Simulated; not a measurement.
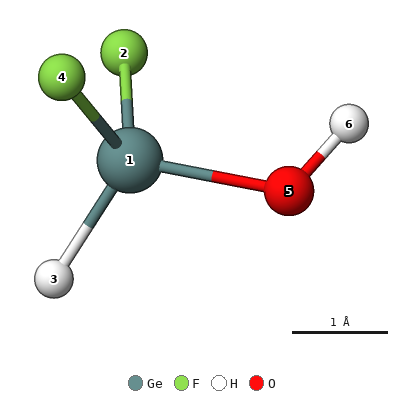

The input geometry (ball-and-stick view, seen at a tilt; atoms are numbered from 1 in the order of the input). Sticks mark near contacts.

**GeH₂OF₂: molecular dynamics (part 1 of 3)**

The run: molecular dynamics of GeH₂OF₂. Method and program: RKS B3LYP-D4/def2-SVP.

It belongs to a series of runs on one base structure; here: dynamics from the last frame of an earlier run. Figures and captions count atoms from 1; the log counts them from 0 in places.

Log:
```
Engine: dft, aarch64-unknown-linux-gnu
Functional definition: B3LYP
  parameter a0 = 0.2
  parameter ax = 0.72
  parameter ac = 0.81
  exchange = (1 - a0 - ax)*slater_x + ax*b88_x + a0*exact_x
  correlation = (1 - ac)*vwn_rpa_c + ac*lyp_c
861 factors; integrals over basis functions are off by at most 4.4e-4 eV
mean field evaluation 1: about -64015.0477 eV, gradient 6.7e1 eV
mean field evaluation 2: about -63998.9245 eV, gradient 1.2e2 eV
mean field evaluation 4: about -64022.1456 eV, gradient 6.6e0 eV
mean field evaluation 8: about -64022.2272 eV, gradient 7.4e-2 eV
mean field -64022.22721643 eV, -2352.7734543796 hartree, gradient 1.4e-5 eV, S^2 0.000000; 0 other end points of the search recorded, 0 dependent functions left out
the calculation of the forces begins
reference -64022.22740728 eV, -2352.7734613931 hartree; 30, 30 occupied and 54, 54 virtual orbitals, 861 factors
md step     0: t =     0.00 fs  T =  1000.0 K  F+E_penalty+E_count = -64022.37440862 eV  E_kin = 0.517040 eV  conserved = -64021.85736862 eV  (25 SCF iters)
these checks for a lower state are left out or cut short: starts, cluster_reference, orbital_swaps, neighbouring_geometries, increment
861 factors; integrals over basis functions are off by at most 4.5e-4 eV
mean field evaluation 16: about -64022.1955 eV, gradient 2.3e0 eV
mean field -64022.21839162 eV, -2352.7731300740 hartree, gradient 8.5e-5 eV, S^2 0.000000; 0 other end points of the search recorded, 0 dependent functions left out
the calculation of the forces begins
reference -64022.21858306 eV, -2352.7731371092 hartree; 30, 30 occupied and 54, 54 virtual orbitals, 861 factors
md step     1: t =     1.00 fs  T =   985.5 K  F+E_penalty+E_count = -64022.36582935 eV  E_kin = 0.509540 eV  conserved = -64021.85628950 eV  (25 SCF iters, 5 dispersion substeps)
[... from here on the SCF iterations and repeated set-up lines of each step are left out, up to the last step ...]
md step     2: t =     2.00 fs  T =   931.3 K  F+E_penalty+E_count = -64022.33629990 eV  E_kin = 0.481498 eV  conserved = -64021.85480465 eV  (25 SCF iters, 5 dispersion substeps)
md step     3: t =     3.00 fs  T =   875.8 K  F+E_penalty+E_count = -64022.30780074 eV  E_kin = 0.452842 eV  conserved = -64021.85496919 eV  (26 SCF iters, 5 dispersion substeps)
md step     4: t =     4.00 fs  T =   816.1 K  F+E_penalty+E_count = -64022.27832772 eV  E_kin = 0.421948 eV  conserved = -64021.85640940 eV  (25 SCF iters, 5 dispersion substeps)
md step     5: t =     5.00 fs  T =   717.9 K  F+E_penalty+E_count = -64022.22772424 eV  E_kin = 0.371164 eV  conserved = -64021.85662155 eV  (26 SCF iters, 5 dispersion substeps)
md step     6: t =     6.00 fs  T =   582.1 K  F+E_penalty+E_count = -64022.15514030 eV  E_kin = 0.300993 eV  conserved = -64021.85425396 eV  (25 SCF iters, 5 dispersion substeps)
md step     7: t =     7.00 fs  T =   465.8 K  F+E_penalty+E_count = -64022.09397046 eV  E_kin = 0.240812 eV  conserved = -64021.85332434 eV  (26 SCF iters, 5 dispersion substeps)
md step     8: t =     8.00 fs  T =   391.2 K  F+E_penalty+E_count = -64022.05727682 eV  E_kin = 0.202282 eV  conserved = -64021.85523275 eV  (25 SCF iters, 5 dispersion substeps)
md step     9: t =     9.00 fs  T =   318.5 K  F+E_penalty+E_count = -64022.01991560 eV  E_kin = 0.164702 eV  conserved = -64021.85553313 eV  (25 SCF iters, 5 dispersion substeps)
md step    10: t =    10.00 fs  T =   236.9 K  F+E_penalty+E_count = -64021.97606751 eV  E_kin = 0.122506 eV  conserved = -64021.85396439 eV  (27 SCF iters, 5 dispersion substeps)
md step    11: t =    11.00 fs  T =   183.3 K  F+E_penalty+E_count = -64021.94741287 eV  E_kin = 0.094764 eV  conserved = -64021.85313188 eV  (26 SCF iters, 5 dispersion substeps)
md step    12: t =    12.00 fs  T =   179.5 K  F+E_penalty+E_count = -64021.94629561 eV  E_kin = 0.092796 eV  conserved = -64021.85406687 eV  (26 SCF iters, 5 dispersion substeps)
md step    13: t =    13.00 fs  T =   201.8 K  F+E_penalty+E_count = -64021.95913952 eV  E_kin = 0.104355 eV  conserved = -64021.85545793 eV  (26 SCF iters, 5 dispersion substeps)
md step    14: t =    14.00 fs  T =   219.2 K  F+E_penalty+E_count = -64021.96723623 eV  E_kin = 0.113328 eV  conserved = -64021.85471500 eV  (25 SCF iters, 5 dispersion substeps)
md step    15: t =    15.00 fs  T =   252.8 K  F+E_penalty+E_count = -64021.98253539 eV  E_kin = 0.130710 eV  conserved = -64021.85280151 eV  (26 SCF iters, 5 dispersion substeps)
md step    16: t =    16.00 fs  T =   342.3 K  F+E_penalty+E_count = -64022.02998111 eV  E_kin = 0.176992 eV  conserved = -64021.85420223 eV  (26 SCF iters, 5 dispersion substeps)
md step    17: t =    17.00 fs  T =   454.9 K  F+E_penalty+E_count = -64022.09021612 eV  E_kin = 0.235189 eV  conserved = -64021.85658512 eV  (25 SCF iters, 5 dispersion substeps)
md step    18: t =    18.00 fs  T =   532.1 K  F+E_penalty+E_count = -64022.12928489 eV  E_kin = 0.275118 eV  conserved = -64021.85618021 eV  (25 SCF iters, 5 dispersion substeps)
md step    19: t =    19.00 fs  T =   578.0 K  F+E_penalty+E_count = -64022.15104892 eV  E_kin = 0.298848 eV  conserved = -64021.85475433 eV  (26 SCF iters, 5 dispersion substeps)
md step    20: t =    20.00 fs  T =   627.8 K  F+E_penalty+E_count = -64022.17615318 eV  E_kin = 0.324604 eV  conserved = -64021.85471556 eV  (26 SCF iters, 5 dispersion substeps)
md step    21: t =    21.00 fs  T =   683.0 K  F+E_penalty+E_count = -64022.20543463 eV  E_kin = 0.353116 eV  conserved = -64021.85617833 eV  (28 SCF iters, 5 dispersion substeps)
md step    22: t =    22.00 fs  T =   707.7 K  F+E_penalty+E_count = -64022.21812090 eV  E_kin = 0.365907 eV  conserved = -64021.85683399 eV  (27 SCF iters, 5 dispersion substeps)
md step    23: t =    23.00 fs  T =   691.1 K  F+E_penalty+E_count = -64022.20672781 eV  E_kin = 0.357311 eV  conserved = -64021.85482413 eV  (28 SCF iters, 5 dispersion substeps)
md step    24: t =    24.00 fs  T =   679.7 K  F+E_penalty+E_count = -64022.19912925 eV  E_kin = 0.351437 eV  conserved = -64021.85389555 eV  (28 SCF iters, 5 dispersion substeps)
md step    25: t =    25.00 fs  T =   692.2 K  F+E_penalty+E_count = -64022.20707046 eV  E_kin = 0.357910 eV  conserved = -64021.85618444 eV  (29 SCF iters, 5 dispersion substeps)
md step    26: t =    26.00 fs  T =   678.4 K  F+E_penalty+E_count = -64022.19980303 eV  E_kin = 0.350761 eV  conserved = -64021.85690966 eV  (28 SCF iters, 5 dispersion substeps)
md step    27: t =    27.00 fs  T =   616.3 K  F+E_penalty+E_count = -64022.16526849 eV  E_kin = 0.318670 eV  conserved = -64021.85528653 eV  (28 SCF iters, 5 dispersion substeps)
md step    28: t =    28.00 fs  T =   543.1 K  F+E_penalty+E_count = -64022.12547826 eV  E_kin = 0.280812 eV  conserved = -64021.85411463 eV  (28 SCF iters, 5 dispersion substeps)
md step    29: t =    29.00 fs  T =   489.2 K  F+E_penalty+E_count = -64022.09745956 eV  E_kin = 0.252914 eV  conserved = -64021.85469627 eV  (28 SCF iters, 5 dispersion substeps)
md step    30: t =    30.00 fs  T =   439.6 K  F+E_penalty+E_count = -64022.07236741 eV  E_kin = 0.227304 eV  conserved = -64021.85587290 eV  (28 SCF iters, 5 dispersion substeps)
md step    31: t =    31.00 fs  T =   367.8 K  F+E_penalty+E_count = -64022.03381039 eV  E_kin = 0.190165 eV  conserved = -64021.85505238 eV  (29 SCF iters, 5 dispersion substeps)
md step    32: t =    32.00 fs  T =   296.0 K  F+E_penalty+E_count = -64021.99408093 eV  E_kin = 0.153040 eV  conserved = -64021.85296193 eV  (28 SCF iters, 5 dispersion substeps)
md step    33: t =    33.00 fs  T =   268.9 K  F+E_penalty+E_count = -64021.98057884 eV  E_kin = 0.139024 eV  conserved = -64021.85393474 eV  (28 SCF iters, 5 dispersion substeps)
md step    34: t =    34.00 fs  T =   266.6 K  F+E_penalty+E_count = -64021.98089579 eV  E_kin = 0.137852 eV  conserved = -64021.85588136 eV  (28 SCF iters, 5 dispersion substeps)
md step    35: t =    35.00 fs  T =   245.4 K  F+E_penalty+E_count = -64021.96873664 eV  E_kin = 0.126860 eV  conserved = -64021.85517232 eV  (28 SCF iters, 5 dispersion substeps)
md step    36: t =    36.00 fs  T =   219.7 K  F+E_penalty+E_count = -64021.95335920 eV  E_kin = 0.113571 eV  conserved = -64021.85351967 eV  (28 SCF iters, 5 dispersion substeps)
md step    37: t =    37.00 fs  T =   232.1 K  F+E_penalty+E_count = -64021.95912273 eV  E_kin = 0.120006 eV  conserved = -64021.85329047 eV  (28 SCF iters, 5 dispersion substeps)
md step    38: t =    38.00 fs  T =   289.2 K  F+E_penalty+E_count = -64021.98956297 eV  E_kin = 0.149535 eV  conserved = -64021.85473552 eV  (26 SCF iters, 5 dispersion substeps)
md step    39: t =    39.00 fs  T =   353.1 K  F+E_penalty+E_count = -64022.02311606 eV  E_kin = 0.182561 eV  conserved = -64021.85594626 eV  (28 SCF iters, 5 dispersion substeps)
md step    40: t =    40.00 fs  T =   395.4 K  F+E_penalty+E_count = -64022.04289373 eV  E_kin = 0.204413 eV  conserved = -64021.85469641 eV  (26 SCF iters, 5 dispersion substeps)
md step    41: t =    41.00 fs  T =   445.5 K  F+E_penalty+E_count = -64022.06636758 eV  E_kin = 0.230340 eV  conserved = -64021.85319880 eV  (24 SCF iters, 5 dispersion substeps)
md step    42: t =    42.00 fs  T =   534.9 K  F+E_penalty+E_count = -64022.11302014 eV  E_kin = 0.276539 eV  conserved = -64021.85479860 eV  (27 SCF iters, 5 dispersion substeps)
md step    43: t =    43.00 fs  T =   628.9 K  F+E_penalty+E_count = -64022.16165527 eV  E_kin = 0.325157 eV  conserved = -64021.85620928 eV  (25 SCF iters, 5 dispersion substeps)
md step    44: t =    44.00 fs  T =   691.6 K  F+E_penalty+E_count = -64022.19150408 eV  E_kin = 0.357596 eV  conserved = -64021.85523120 eV  (25 SCF iters, 5 dispersion substeps)
md step    45: t =    45.00 fs  T =   742.9 K  F+E_penalty+E_count = -64022.21500118 eV  E_kin = 0.384101 eV  conserved = -64021.85400485 eV  (25 SCF iters, 5 dispersion substeps)
md step    46: t =    46.00 fs  T =   813.8 K  F+E_penalty+E_count = -64022.25004816 eV  E_kin = 0.420769 eV  conserved = -64021.85434469 eV  (25 SCF iters, 5 dispersion substeps)
md step    47: t =    47.00 fs  T =   895.3 K  F+E_penalty+E_count = -64022.29166317 eV  E_kin = 0.462919 eV  conserved = -64021.85598695 eV  (25 SCF iters, 5 dispersion substeps)
md step    48: t =    48.00 fs  T =   945.1 K  F+E_penalty+E_count = -64022.31581064 eV  E_kin = 0.488672 eV  conserved = -64021.85674552 eV  (26 SCF iters, 5 dispersion substeps)
md step    49: t =    49.00 fs  T =   945.7 K  F+E_penalty+E_count = -64022.31201773 eV  E_kin = 0.488974 eV  conserved = -64021.85509599 eV  (26 SCF iters, 5 dispersion substeps)
md step    50: t =    50.00 fs  T =   932.0 K  F+E_penalty+E_count = -64022.30169464 eV  E_kin = 0.481899 eV  conserved = -64021.85429090 eV  (26 SCF iters, 5 dispersion substeps)
md step    51: t =    51.00 fs  T =   919.9 K  F+E_penalty+E_count = -64022.29486012 eV  E_kin = 0.475650 eV  conserved = -64021.85613102 eV  (26 SCF iters, 5 dispersion substeps)
md step    52: t =    52.00 fs  T =   873.8 K  F+E_penalty+E_count = -64022.26901515 eV  E_kin = 0.451789 eV  conserved = -64021.85651354 eV  (26 SCF iters, 5 dispersion substeps)
md step    53: t =    53.00 fs  T =   787.8 K  F+E_penalty+E_count = -64022.22057819 eV  E_kin = 0.407303 eV  conserved = -64021.85477476 eV  (26 SCF iters, 5 dispersion substeps)
md step    54: t =    54.00 fs  T =   707.3 K  F+E_penalty+E_count = -64022.17581477 eV  E_kin = 0.365689 eV  conserved = -64021.85364098 eV  (25 SCF iters, 5 dispersion substeps)
md step    55: t =    55.00 fs  T =   663.0 K  F+E_penalty+E_count = -64022.15196052 eV  E_kin = 0.342805 eV  conserved = -64021.85454670 eV  (26 SCF iters, 5 dispersion substeps)
md step    56: t =    56.00 fs  T =   629.3 K  F+E_penalty+E_count = -64022.13455703 eV  E_kin = 0.325381 eV  conserved = -64021.85636580 eV  (26 SCF iters, 5 dispersion substeps)
md step    57: t =    57.00 fs  T =   559.1 K  F+E_penalty+E_count = -64022.09611348 eV  E_kin = 0.289098 eV  conserved = -64021.85588935 eV  (26 SCF iters, 5 dispersion substeps)
md step    58: t =    58.00 fs  T =   464.3 K  F+E_penalty+E_count = -64022.04272443 eV  E_kin = 0.240078 eV  conserved = -64021.85300109 eV  (26 SCF iters, 5 dispersion substeps)
md step    59: t =    59.00 fs  T =   406.6 K  F+E_penalty+E_count = -64022.01177251 eV  E_kin = 0.210229 eV  conserved = -64021.85318726 eV  (26 SCF iters, 5 dispersion substeps)
md step    60: t =    60.00 fs  T =   386.9 K  F+E_penalty+E_count = -64022.00237062 eV  E_kin = 0.200059 eV  conserved = -64021.85515855 eV  (26 SCF iters, 5 dispersion substeps)
md step    61: t =    61.00 fs  T =   365.7 K  F+E_penalty+E_count = -64021.98953378 eV  E_kin = 0.189104 eV  conserved = -64021.85444766 eV  (26 SCF iters, 5 dispersion substeps)
md step    62: t =    62.00 fs  T =   357.0 K  F+E_penalty+E_count = -64021.98239475 eV  E_kin = 0.184609 eV  conserved = -64021.85295760 eV  (26 SCF iters, 5 dispersion substeps)
md step    63: t =    63.00 fs  T =   397.1 K  F+E_penalty+E_count = -64022.00227480 eV  E_kin = 0.205296 eV  conserved = -64021.85338379 eV  (25 SCF iters, 5 dispersion substeps)
md step    64: t =    64.00 fs  T =   473.5 K  F+E_penalty+E_count = -64022.04247669 eV  E_kin = 0.244799 eV  conserved = -64021.85554051 eV  (26 SCF iters, 5 dispersion substeps)
md step    65: t =    65.00 fs  T =   531.4 K  F+E_penalty+E_count = -64022.07150261 eV  E_kin = 0.274744 eV  conserved = -64021.85633892 eV  (27 SCF iters, 3 dispersion substeps)
md step    66: t =    66.00 fs  T =   556.1 K  F+E_penalty+E_count = -64022.07980328 eV  E_kin = 0.287525 eV  conserved = -64021.85375181 eV  (26 SCF iters, 3 dispersion substeps)
md step    67: t =    67.00 fs  T =   605.8 K  F+E_penalty+E_count = -64022.10269273 eV  E_kin = 0.313197 eV  conserved = -64021.85302681 eV  (28 SCF iters, 3 dispersion substeps)
md step    68: t =    68.00 fs  T =   695.9 K  F+E_penalty+E_count = -64022.14972105 eV  E_kin = 0.359789 eV  conserved = -64021.85580603 eV  (26 SCF iters, 3 dispersion substeps)
md step    69: t =    69.00 fs  T =   766.5 K  F+E_penalty+E_count = -64022.18394034 eV  E_kin = 0.396335 eV  conserved = -64021.85614477 eV  (26 SCF iters, 3 dispersion substeps)
md step    70: t =    70.00 fs  T =   802.9 K  F+E_penalty+E_count = -64022.19804308 eV  E_kin = 0.415125 eV  conserved = -64021.85435086 eV  (26 SCF iters, 3 dispersion substeps)
md step    71: t =    71.00 fs  T =   845.9 K  F+E_penalty+E_count = -64022.21663733 eV  E_kin = 0.437339 eV  conserved = -64021.85379990 eV  (26 SCF iters, 3 dispersion substeps)
md step    72: t =    72.00 fs  T =   909.2 K  F+E_penalty+E_count = -64022.24764353 eV  E_kin = 0.470095 eV  conserved = -64021.85534474 eV  (26 SCF iters, 3 dispersion substeps)
md step    73: t =    73.00 fs  T =   951.5 K  F+E_penalty+E_count = -64022.26757603 eV  E_kin = 0.491973 eV  conserved = -64021.85691710 eV  (26 SCF iters, 3 dispersion substeps)
md step    74: t =    74.00 fs  T =   933.7 K  F+E_penalty+E_count = -64022.25343091 eV  E_kin = 0.482771 eV  conserved = -64021.85555779 eV  (26 SCF iters, 3 dispersion substeps)
md step    75: t =    75.00 fs  T =   885.0 K  F+E_penalty+E_count = -64022.22275960 eV  E_kin = 0.457603 eV  conserved = -64021.85353294 eV  (26 SCF iters, 3 dispersion substeps)
md step    76: t =    76.00 fs  T =   846.0 K  F+E_penalty+E_count = -64022.20090586 eV  E_kin = 0.437398 eV  conserved = -64021.85521939 eV  (26 SCF iters, 3 dispersion substeps)
md step    77: t =    77.00 fs  T =   784.0 K  F+E_penalty+E_count = -64022.16713398 eV  E_kin = 0.405358 eV  conserved = -64021.85665428 eV  (25 SCF iters, 3 dispersion substeps)
md step    78: t =    78.00 fs  T =   667.8 K  F+E_penalty+E_count = -64022.10273280 eV  E_kin = 0.345277 eV  conserved = -64021.85518256 eV  (26 SCF iters, 3 dispersion substeps)
md step    79: t =    79.00 fs  T =   533.1 K  F+E_penalty+E_count = -64022.02898674 eV  E_kin = 0.275655 eV  conserved = -64021.85344472 eV  (25 SCF iters, 3 dispersion substeps)
md step    80: t =    80.00 fs  T =   427.5 K  F+E_penalty+E_count = -64021.97248547 eV  E_kin = 0.221060 eV  conserved = -64021.85347796 eV  (26 SCF iters, 3 dispersion substeps)
md step    81: t =    81.00 fs  T =   351.3 K  F+E_penalty+E_count = -64021.93295626 eV  E_kin = 0.181639 eV  conserved = -64021.85497110 eV  (26 SCF iters, 3 dispersion substeps)
md step    82: t =    82.00 fs  T =   266.4 K  F+E_penalty+E_count = -64021.88828432 eV  E_kin = 0.137749 eV  conserved = -64021.85548493 eV  (26 SCF iters, 3 dispersion substeps)
md step    83: t =    83.00 fs  T =   164.3 K  F+E_penalty+E_count = -64021.83222657 eV  E_kin = 0.084965 eV  conserved = -64021.85313411 eV  (26 SCF iters, 3 dispersion substeps)
md step    84: t =    84.00 fs  T =   101.8 K  F+E_penalty+E_count = -64021.79784217 eV  E_kin = 0.052643 eV  conserved = -64021.85165561 eV  (29 SCF iters, 3 dispersion substeps)
md step    85: t =    85.00 fs  T =   113.4 K  F+E_penalty+E_count = -64021.80541903 eV  E_kin = 0.058613 eV  conserved = -64021.85374627 eV  (31 SCF iters, 3 dispersion substeps)
md step    86: t =    86.00 fs  T =   155.0 K  F+E_penalty+E_count = -64021.82744360 eV  E_kin = 0.080163 eV  conserved = -64021.85483939 eV  (29 SCF iters, 3 dispersion substeps)
md step    87: t =    87.00 fs  T =   196.0 K  F+E_penalty+E_count = -64021.84649547 eV  E_kin = 0.101325 eV  conserved = -64021.85355642 eV  (30 SCF iters, 3 dispersion substeps)
md step    88: t =    88.00 fs  T =   263.5 K  F+E_penalty+E_count = -64021.87921871 eV  E_kin = 0.136253 eV  conserved = -64021.85245704 eV  (27 SCF iters, 3 dispersion substeps)
md step    89: t =    89.00 fs  T =   385.8 K  F+E_penalty+E_count = -64021.94157080 eV  E_kin = 0.199497 eV  conserved = -64021.85315635 eV  (28 SCF iters, 3 dispersion substeps)
md step    90: t =    90.00 fs  T =   543.4 K  F+E_penalty+E_count = -64022.02272183 eV  E_kin = 0.280962 eV  conserved = -64021.85515481 eV  (28 SCF iters, 3 dispersion substeps)
md step    91: t =    91.00 fs  T =   684.0 K  F+E_penalty+E_count = -64022.09308913 eV  E_kin = 0.353637 eV  conserved = -64021.85593931 eV  (27 SCF iters, 3 dispersion substeps)
```

Timing: the B3LYP-D4/def2-SVP dynamics run behind this (6 atoms in its input) took 7.4 min on one thread of Arm Neoverse V1, with a peak memory of 0.17 GiB. Command: `dft run input.yaml --threads 1 --pin off --max-ram 2048MiB --backend cpu --events-out ev --progress --plain --runs-dir out`. The host was shared, so the time is rough. The program was a development build.
